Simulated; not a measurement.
```sh
dft run in.yaml --threads 2 --pin off --events-out ev --progress --plain --max-ram 4352MiB
```

```yaml
crystal:
  periodic: [false, false, false]
  atoms:
    - {symbol: O, position_ang: [-1.403488, -0.695211, -0.661058]}
    - {symbol: Al, position_ang: [-0.254911, 0.561074, -0.618971]}
    - {symbol: Al, position_ang: [1.891737, 0.220954, 0.954108]}
    - {symbol: H, position_ang: [-1.874392, -0.958295, -1.449225]}
    - {symbol: H, position_ang: [-0.176345, 1.763450, -1.650734]}
    - {symbol: H, position_ang: [0.061954, 0.980874, 0.997109]}
basis:
  gaussian: {orbitals: def2-TZVPP}
magnetization: {spin_polarized: true, initial_magnetization: 1}
hamiltonian: {xc: pbe0, dispersion: d4}
output: {orbitals: {seedname: orbitals}}
```

What structure does this define?

It has 6 atoms: 2 aluminium, 3 hydrogen and 1 oxygen (Al2H3O). The point group is C1. It is an open-shell species. Coordination, clear cases only: 1 O bent.

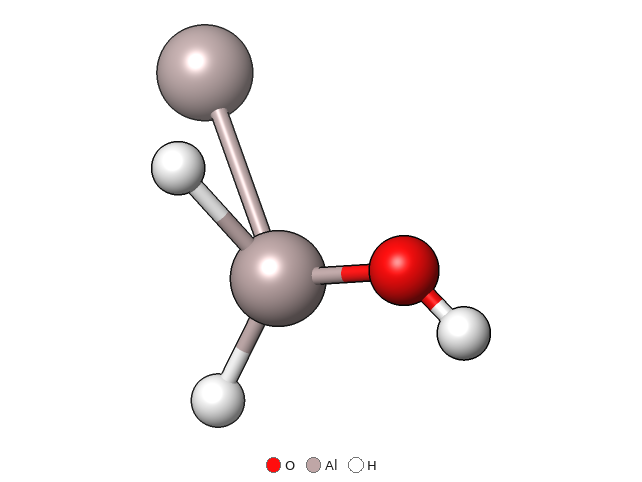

Timing: the PBE0-D4/def2-TZVPP run behind this (6 atoms in its input) needed 4.6 s (wall time) on 2 threads of Intel Xeon Platinum 8259CL. The host was shared, and the program was a development build.
